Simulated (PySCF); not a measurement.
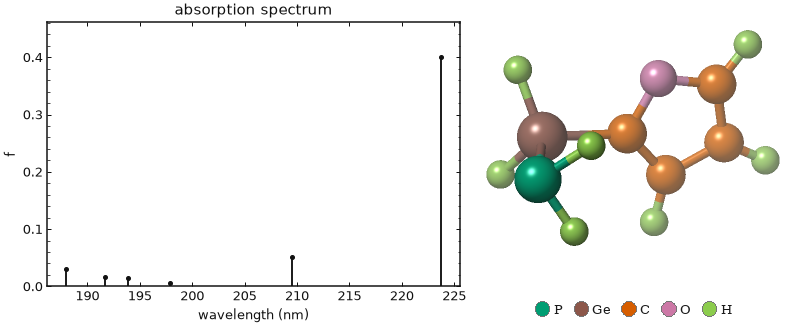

Computed absorption of C₄H₇GeOP, SMILES [PH2][GeH2][c]1ccco1, singlet. Vertical TDDFT excitations, PBE0/def2-SVPD in PySCF, at a GFN2-xTB geometry (no frequency check), gas phase. The lowest 6 singlet states are shown.

**Where is the lowest singlet, and is it bright?**

S1 lies at 5.54 eV (224 nm) with f = 0.401, mainly HOMO → LUMO (96 %); it is bright.

**Does any vertical transition fall in the visible?**

No singlet lies below 3.1 eV (beyond 400 nm), so at this level no vertical transition falls in the visible.

**List the transitions behind the spectrum.**

| state | E (eV) | λ (nm) | f | main character |
| --- | --- | --- | --- | --- |
| S1 | 5.54 | 224 | 0.401 | HOMO → LUMO (96 %) |
| S2 | 5.92 | 210 | 0.052 | HOMO → LUMO+1 (94 %) |
| S3 | 6.26 | 198 | 0.005 | HOMO → LUMO+2 (92 %) |
| S4 | 6.39 | 194 | 0.014 | HOMO → LUMO+4 (48 %) |
| S5 | 6.47 | 192 | 0.017 | HOMO−1 → LUMO (43 %) |
| S6 | 6.60 | 188 | 0.031 | HOMO−1 → LUMO (32 %) |

Caveats: the tight-binding geometry is rougher than a DFT one and adds to the error; one conformer of a flexible molecule; core orbitals are frozen in the response.

Run time: the TDDFT PBE0/def2-SVPD run behind this (14 atoms in its input) took 27 s of wall time on one thread of Intel Xeon 6975P-C, with a peak memory of 0.86 GiB. The host was shared with other jobs.
